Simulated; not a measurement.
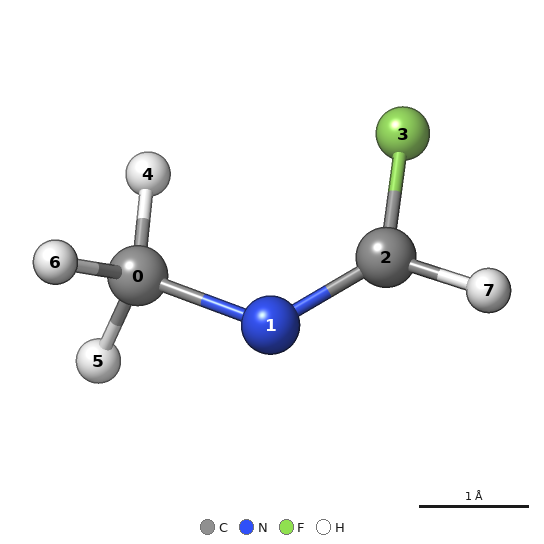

The structure as it stands in the input. Atoms are numbered from 0, in the order of the input.

Input:

```yaml
crystal:
  periodic: [false, false, false]
  atoms:
    - {symbol: C, position_ang: [-0.060742, 0.998246, -0.273558]}
    - {symbol: N, position_ang: [0.554016, -0.016982, 0.546624]}
    - {symbol: C, position_ang: [0.233525, -1.209306, 0.448503]}
    - {symbol: F, position_ang: [-0.692210, -1.700137, -0.401314]}
    - {symbol: H, position_ang: [-0.798538, 0.620878, -0.985888]}
    - {symbol: H, position_ang: [-0.537983, 1.730019, 0.382346]}
    - {symbol: H, position_ang: [0.725834, 1.526511, -0.816913]}
    - {symbol: H, position_ang: [0.668300, -2.006429, 1.044301]}
basis:
  gaussian: {orbitals: "6-31G*"}
hamiltonian: {xc: {name: BLYP}}
md: {timestep: 2 fs, n_steps: 30, ensemble: nvt_nose_hoover, temperature: 1000, initial_velocities: maxwell_boltzmann, seed: 220}
```

Command:

```sh
dft run in.yaml --threads 2 --pin off --events-out ev --progress --plain --max-ram 4352MiB
```

Output (its end):

```
mean field -6342.89667920 eV, -233.0971535908 hartree, gradient 1.3e-5 eV, S^2 0.000000; 1 other end points of the search recorded, 0 dependent functions left out
the calculation of the forces begins
reference -6342.89689683 eV, -233.0971615887 hartree; 16, 16 occupied and 52, 52 virtual orbitals, 814 factors
md step    30: t =    60.00 fs  T =   342.1 K  F+E_penalty+E_count = -6342.89667920 eV  E_kin = 0.265304 eV  conserved = -6342.70246806 eV  (49 SCF iters)
Total energy: -6342.89689683 eV, -233.0971615887 hartree
Atom 0 at    -0.022975     1.136919    -0.280508 Å, force    -2.899139    -2.042872    -0.018772 eV/Å
Atom 1 at     0.552944    -0.032656     0.465091 Å, force     0.466316    -0.109767     1.181011 eV/Å
Atom 2 at     0.290735    -1.272244     0.493448 Å, force    -1.726557     2.188550    -1.984910 eV/Å
Atom 3 at    -0.743172    -1.757963    -0.379214 Å, force     0.663829    -0.489760     0.759748 eV/Å
Atom 4 at    -0.516363     0.794786    -1.305736 Å, force     1.642131     1.039551     1.323420 eV/Å
Atom 5 at    -0.959087     1.601299     0.228612 Å, force     0.996018    -1.131409    -0.013888 eV/Å
Atom 6 at     0.670323     1.953578    -0.152770 Å, force     0.762043     0.304223    -1.079993 eV/Å
Atom 7 at     0.706432    -2.073427     1.117443 Å, force     0.095359     0.241485    -0.166616 eV/Å
Dipole moment:    -0.002394     0.104061     0.044021 e Å
```

The calculation finished and met its thresholds.

Timing: the run behind this (8 atoms in its input) took 28 s of wall time on 2 threads of Arm Neoverse V1. The host was shared with other jobs. The program was a development build.
